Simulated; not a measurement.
C₂H₆FIn (charge −1): geometry relaxation (part 1 of 2)

The run: geometry relaxation of C₂H₆FIn, charge −1, multiplicity 2. Method and program: wB97X-V/def2-SVP, UKS, core potentials def2-SVP.

The geometry comes from this level: PBE0-D4/def2-TZVP. Figures and captions count atoms from 1; the log counts them from 0 in places.

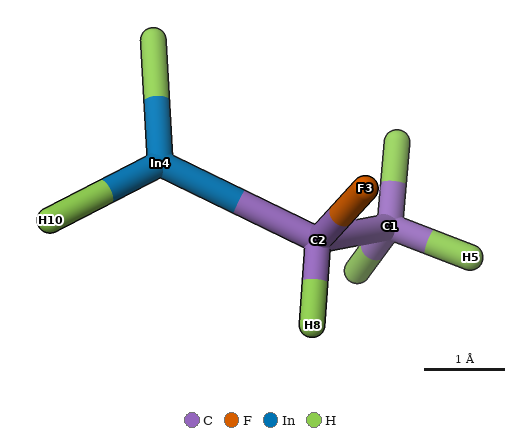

The structure as given in the input (stick view, seen at a tilt; atoms are numbered from 1 in the order of the input). Sticks mark near contacts.

**The input**
```yaml
crystal:
  periodic: [false, false, false]
  atoms:
    - {symbol: C, position_ang: [-0.140800, 1.253600, -0.575200]}
    - {symbol: C, position_ang: [0.633800, 0.180000, 0.137200]}
    - {symbol: F, position_ang: [0.870200, 0.597100, 1.467800]}
    - {symbol: In, position_ang: [-0.385200, -1.745500, 0.423800]}
    - {symbol: H, position_ang: [0.391300, 2.210500, -0.541500]}
    - {symbol: H, position_ang: [-1.131900, 1.397600, -0.139100]}
    - {symbol: H, position_ang: [-0.271900, 0.979300, -1.626600]}
    - {symbol: H, position_ang: [1.621200, 0.055100, -0.315800]}
    - {symbol: H, position_ang: [-2.079900, -1.696200, 0.762700]}
    - {symbol: H, position_ang: [0.493100, -3.231500, 0.406600]}
basis:
  gaussian: {orbitals: def2-SVP}
total_charge: -1
magnetization: {spin_polarized: true, initial_magnetization: 1}
hamiltonian: {xc: {name: wB97X-V}}
relax: {}
```

Launch command:
```bash
dft run in.yaml --threads 1 --pin off --max-ram 3480MiB --events-out events.jsonl --progress --plain --runs-dir runs
```

**Log**
```
The last accepted step is kept in runs//last_step.txt (removed where the run ends without a failure and the disk answers)
Functional definition: wB97X-V
  name "wB97X-V"
  parameter omega = 0.3/bohr
  parameter cx = 0.167
  parameter cx1 = 0.603
  parameter cx2 = 1.194
  parameter css0 = 0.556
  parameter css1 = -0.257
  parameter cos0 = 1.219
  parameter cos1 = -1.850
  parameter b = 6.0
  parameter c = 0.01
  exchange = spin_sum(e_x_unif_sr(omega)*poly(b97_u_x, 1 - cx, cx1, cx2)) + cx*exact_x_sr(omega) + exact_x_lr(omega)
  correlation = spin_sum(e_c_pw_same_spin*poly(b97_u_same, css0, css1))
      + integral(e_c_pw_opposite_spin*poly(b97_u_opposite, cos0, cos1)) + vv10(b, c)
1160 factors; integrals over basis functions are off by at most 3.7e-4 eV
348 factors; integrals over basis functions are off by at most 7.6e-7 eV
mean field evaluation 1: about -10053.4607 eV, gradient 1.8e1 eV
mean field evaluation 2: about -10054.6098 eV, gradient 1.4e1 eV
mean field evaluation 4: about -10055.2894 eV, gradient 9.1e-1 eV
mean field evaluation 8: about -10055.3200 eV, gradient 3.6e-2 eV
mean field evaluation 16: about -10055.3200 eV, gradient 1.9e-4 eV
mean field -10055.31998489 eV, -369.5261937040 hartree, gradient 6.8e-5 eV, S^2 0.753677; 0 other end points of the search recorded, 0 dependent functions left out
the calculation of the forces begins
reference -10055.31998485 eV, -369.5261937025 hartree; 25, 24 occupied and 73, 74 virtual orbitals, 1160 factors
relax step   1: F+E_penalty+E_count = -10055.31998489 eV  Δ(F+E_penalty+E_count) = +0.000e0 eV  max|allowed force component| = 8.287e-1 eV/Å  Δτ_max = 0.0000 Å  (32 SCF iters, accepted)
these checks for a lower state are left out or cut short: starts, cluster_reference, orbital_swaps, neighbouring_geometries, increment
1160 factors; integrals over basis functions are off by at most 3.6e-4 eV
348 factors; integrals over basis functions are off by at most 8.0e-7 eV
mean field -10055.50607097 eV, -369.5330322412 hartree, gradient 4.3e-5 eV, S^2 0.752440; 0 other end points of the search recorded, 0 dependent functions left out
[... from here on the field's lines of each further geometry are left out, up to the last ...]
relax step   2: F+E_penalty+E_count = -10055.50607097 eV  Δ(F+E_penalty+E_count) = -1.861e-1 eV  max|allowed force component| = 7.143e-1 eV/Å  Δτ_max = 0.1949 Å  (37 SCF iters, accepted)
relax step   3: F+E_penalty+E_count = -10055.65141241 eV  Δ(F+E_penalty+E_count) = -1.453e-1 eV  max|allowed force component| = 6.077e-1 eV/Å  Δτ_max = 0.1938 Å  (35 SCF iters, accepted)
relax step   4: F+E_penalty+E_count = -10055.69076955 eV  Δ(F+E_penalty+E_count) = -3.936e-2 eV  max|allowed force component| = 8.382e-1 eV/Å  Δτ_max = 0.1910 Å  (36 SCF iters, accepted)
relax step   5: F+E_penalty+E_count = -10055.47142613 eV  Δ(F+E_penalty+E_count) = +2.193e-1 eV  max|allowed force component| = 2.076e0 eV/Å  Δτ_max = 0.1997 Å  (41 SCF iters, rejected (line search))
relax step   6: F+E_penalty+E_count = -10055.77368503 eV  Δ(F+E_penalty+E_count) = -8.292e-2 eV  max|allowed force component| = 1.606e-1 eV/Å  Δτ_max = 0.0968 Å  (34 SCF iters, accepted)
relax step   7: F+E_penalty+E_count = -10055.77790193 eV  Δ(F+E_penalty+E_count) = -4.217e-3 eV  max|allowed force component| = 1.940e-1 eV/Å  Δτ_max = 0.0823 Å  (35 SCF iters, accepted)
relax step   8: F+E_penalty+E_count = -10055.78286338 eV  Δ(F+E_penalty+E_count) = -4.961e-3 eV  max|allowed force component| = 3.402e-2 eV/Å  Δτ_max = 0.0406 Å  (32 SCF iters, accepted)
relax step   9: F+E_penalty+E_count = -10055.78228860 eV  Δ(F+E_penalty+E_count) = +5.748e-4 eV  max|allowed force component| = 1.425e-1 eV/Å  Δτ_max = 0.0508 Å  (33 SCF iters, rejected (line search))
relax step  10: F+E_penalty+E_count = -10055.78367403 eV  Δ(F+E_penalty+E_count) = -8.106e-4 eV  max|allowed force component| = 1.428e-2 eV/Å  Δτ_max = 0.0250 Å  (30 SCF iters, accepted)
relax step  11: F+E_penalty+E_count = -10055.78400546 eV  Δ(F+E_penalty+E_count) = -3.314e-4 eV  max|allowed force component| = 2.799e-2 eV/Å  Δτ_max = 0.0308 Å  (30 SCF iters, accepted)
relax step  12: F+E_penalty+E_count = -10055.78427249 eV  Δ(F+E_penalty+E_count) = -2.670e-4 eV  max|allowed force component| = 3.274e-2 eV/Å  Δτ_max = 0.0407 Å  (32 SCF iters, accepted)
relax step  13: F+E_penalty+E_count = -10055.78449233 eV  Δ(F+E_penalty+E_count) = -2.198e-4 eV  max|allowed force component| = 4.257e-2 eV/Å  Δτ_max = 0.0429 Å  (31 SCF iters, accepted)
relax step  14: F+E_penalty+E_count = -10055.78469135 eV  Δ(F+E_penalty+E_count) = -1.990e-4 eV  max|allowed force component| = 2.045e-2 eV/Å  Δτ_max = 0.0098 Å  (30 SCF iters, accepted)
relax step  15: F+E_penalty+E_count = -10055.78476163 eV  Δ(F+E_penalty+E_count) = -7.028e-5 eV  max|allowed force component| = 7.974e-3 eV/Å  Δτ_max = 0.0079 Å  (30 SCF iters, accepted)
the calculation of the forces begins
reference -10055.78478836 eV, -369.5432749165 hartree; 25, 24 occupied and 73, 74 virtual orbitals, 1160 factors
relax step  16: F+E_penalty+E_count = -10055.78478915 eV  Δ(F+E_penalty+E_count) = -2.753e-5 eV  max|allowed force component| = 3.715e-3 eV/Å  Δτ_max = 0.0114 Å  (29 SCF iters, accepted)
1160 factors; integrals over basis functions are off by at most 3.7e-4 eV
348 factors; integrals over basis functions are off by at most 7.6e-7 eV
mean field evaluation 128: about -10055.7848 eV, gradient 1.8e-3 eV
```

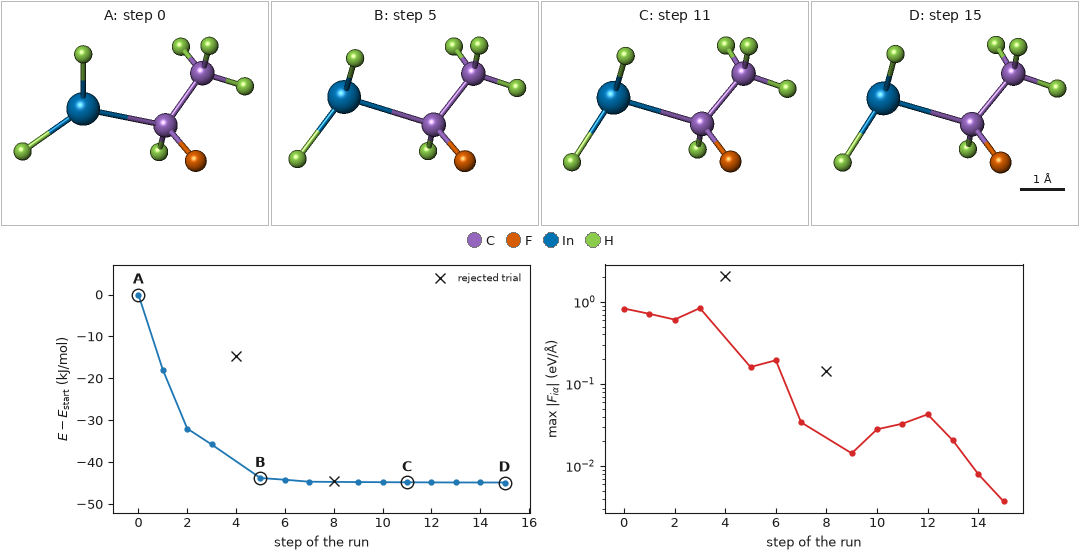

Frames of the relaxation (ball-and-stick view, seen at a tilt) above the curves, on which the letters mark them (the first geometry is step 0 here and step 1 in the log).

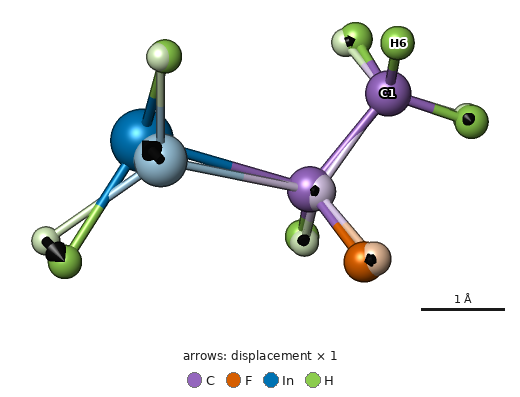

Start (faint) and end (solid) with the displacements as black arrows, at true length (ball-and-stick view, seen at a tilt). The two geometries are laid on each other by the best rigid fit. The energy falls by 44.8 kJ/mol in 15 geometry steps. The largest force component goes from 0.83 to 0.0037 eV/Å. The line search rejected the trial steps at points 4, 8 (counted from 0) and went back. H10 moves most after the best rigid fit: 0.50 Å. By element the largest moves are H 0.50 Å, In 0.46 Å, F 0.14 Å, C 0.10 Å. Among the contacts that change: C2–In4 2.197 → 2.264 Å, In4–H10 1.726 → 1.790 Å, C1–C2 1.503 → 1.520 Å, C2–H8 1.094 → 1.110 Å. Among the angles that change: C2–In4–H10 121.1° → 109.4°, C2–In4–H9 117.1° → 106.9°, H9–In4–H10 121.7° → 111.7°. (Atoms are counted from 1 in the order of the input.)

```
mean field -10055.78478915 eV, -369.5432749457 hartree, gradient 2.3e-5 eV, S^2 0.751472; 1 other end points of the search recorded, 0 dependent functions left out
the calculation of the forces begins
reference -10055.78478836 eV, -369.5432749165 hartree; 25, 24 occupied and 73, 74 virtual orbitals, 1160 factors
Total energy: -10055.78478836 eV, -369.5432749165 hartree
Atom 0 at    -0.148440     1.270556    -0.536204 Å, force     0.000441     0.000141     0.003442 eV/Å
Atom 1 at     0.634251     0.112947     0.061903 Å, force     0.000584    -0.000077    -0.003007 eV/Å
Atom 2 at     0.932899     0.479238     1.405795 Å, force    -0.000397    -0.001254    -0.002146 eV/Å
Atom 3 at    -0.434466    -1.881771    -0.009608 Å, force     0.000882     0.001686    -0.001305 eV/Å
Atom 4 at     0.377076     2.238920    -0.402875 Å, force    -0.001173     0.001131    -0.001116 eV/Å
Atom 5 at    -1.145082     1.360629    -0.068457 Å, force     0.002493    -0.001534    -0.002683 eV/Å
Atom 6 at    -0.304016     1.104068    -1.616619 Å, force     0.000781    -0.000506     0.003582 eV/Å
Atom 7 at     1.617290     0.049988    -0.448665 Å, force    -0.003715    -0.000045     0.001620 eV/Å
Atom 8 at    -2.051178    -1.633448     0.728213 Å, force     0.000594    -0.000092     0.000480 eV/Å
Atom 9 at     0.521566    -3.101126     0.886418 Å, force    -0.000491     0.000551     0.001133 eV/Å
Dipole moment:     0.148694     0.473775    -0.322532 e Å
```

**Trajectory as extended XYZ (Å, eV, eV/Å), 16 frames, from step=1 to step=16**
```
10
Properties=species:S:1:pos:R:3:forces:R:3 step=1 energy=-10055.31999
C    -0.1408    1.2536   -0.5752    0.1748   0.0368  -0.0959
C     0.6338    0.1800    0.1372   -0.3905  -0.8287   0.4675
F     0.8702    0.5971    1.4678    0.2935   0.7811   0.3069
In   -0.3852   -1.7455    0.4238   -0.1754  -0.3391  -0.5342
H     0.3913    2.2105   -0.5415    0.1698   0.4975   0.0458
H    -1.1319    1.3976   -0.1391   -0.3534   0.0184   0.1536
H    -0.2719    0.9793   -1.6266   -0.0654  -0.0858  -0.2517
H     1.6212    0.0551   -0.3158    0.3815   0.0078  -0.2720
H    -2.0799   -1.6962    0.7627   -0.1924   0.0624   0.1089
H     0.4931   -3.2315    0.4066    0.1576  -0.1504   0.0711
10
Properties=species:S:1:pos:R:3:forces:R:3 step=2 energy=-10055.50607
C    -0.1366    1.2447   -0.5567   -0.1229  -0.0224  -0.0955
C     0.6179    0.1737    0.2054    0.2858   0.1446   0.4379
F     0.9572    0.7715    1.4697   -0.0885  -0.2059  -0.2142
In   -0.4250   -1.8036    0.3068   -0.1497   0.0604  -0.7143
H     0.3987    2.2133   -0.5476    0.0794   0.0388   0.0576
H    -1.1362    1.4073   -0.1257   -0.1333   0.0454   0.0251
H    -0.2725    0.9361   -1.6047   -0.0444  -0.0282  -0.0540
H     1.5880    0.0201   -0.3029    0.0985  -0.0472   0.0030
H    -2.1193   -1.6913    0.7550    0.0652  -0.0494   0.2530
H     0.5277   -3.2717    0.4006    0.0098   0.0640   0.3013
10
Properties=species:S:1:pos:R:3:forces:R:3 step=3 energy=-10055.65141
C    -0.1332    1.2440   -0.5504   -0.1075   0.0457  -0.0386
C     0.6165    0.1647    0.2156    0.4128   0.5579   0.2342
F     0.9694    0.7944    1.4753   -0.2523  -0.6077  -0.4334
In   -0.4664   -1.8204    0.1182   -0.0852   0.0018  -0.2718
H     0.4028    2.2172   -0.5332    0.0095  -0.0919   0.0310
H    -1.1384    1.4060   -0.1224   -0.0254   0.0352  -0.0176
H    -0.2674    0.9377   -1.6023   -0.0247   0.0037   0.0146
H     1.5886    0.0153   -0.3019    0.0002  -0.0154   0.1222
H    -2.1059   -1.7048    0.8182    0.1350  -0.0534   0.1466
H     0.5339   -3.2541    0.4828   -0.0624   0.1241   0.2127
```

Time and hardware: a run of the calculation behind this (10 atoms in its input) took 6.4 min of wall time on one thread of Intel Xeon Platinum 8259CL (Skylake/Cascade Lake). The host was shared, and the program was a development build.
